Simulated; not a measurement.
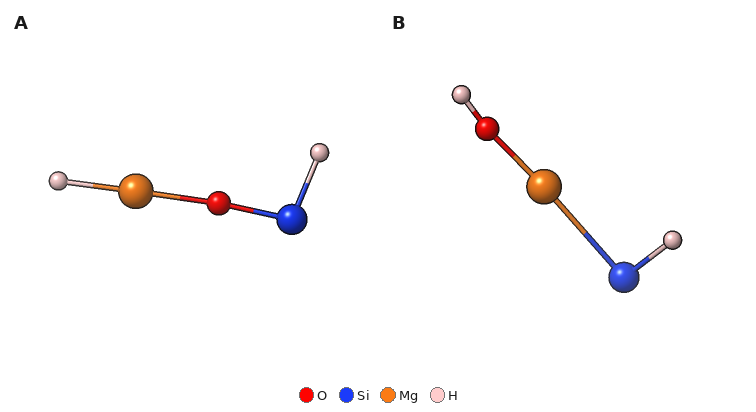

2 stationary structures of one formula. Geometries: PBE0-D4/def2-TZVP. Electronic energies: RHF-CCSD(T) (frozen core)/def2-TZVPP, without zero-point energy. No frequency run is at hand to confirm each as a minimum.

Question: Which is lowest in energy, and by how much?

Answer: A is lowest; B lies 133.7 kJ/mol above it.

Give E(B) − E(A) in kJ/mol at these levels too: RHF-CCSD(T) (frozen core)/def2-TZVPP; B3LYP-D4/def2-TZVPP; PBE-D4/def2-TZVPP; PBE0-D4/def2-TZVP; PBE0-D4/def2-TZVPP; r2SCAN-D4/def2-TZVPP; ωB97M-V/def2-TZVPP.

```tsv
level	E(B) − E(A) (kJ/mol)
RHF-CCSD(T) (frozen core)/def2-TZVPP	+133.7
B3LYP-D4/def2-TZVPP	+138.7
PBE-D4/def2-TZVPP	+122.7
PBE0-D4/def2-TZVP	+127.6
PBE0-D4/def2-TZVPP	+124.2
r2SCAN-D4/def2-TZVPP	+138.3
ωB97M-V/def2-TZVPP	+141.6
```

Cost: 14 timed runs behind this (inputs of 5 atoms) needed 0.85 to 16 s of wall time each (median 1.9 s), on 2 threads of Arm Neoverse V2. The hosts were shared, so the times are rough. The program was a development build.
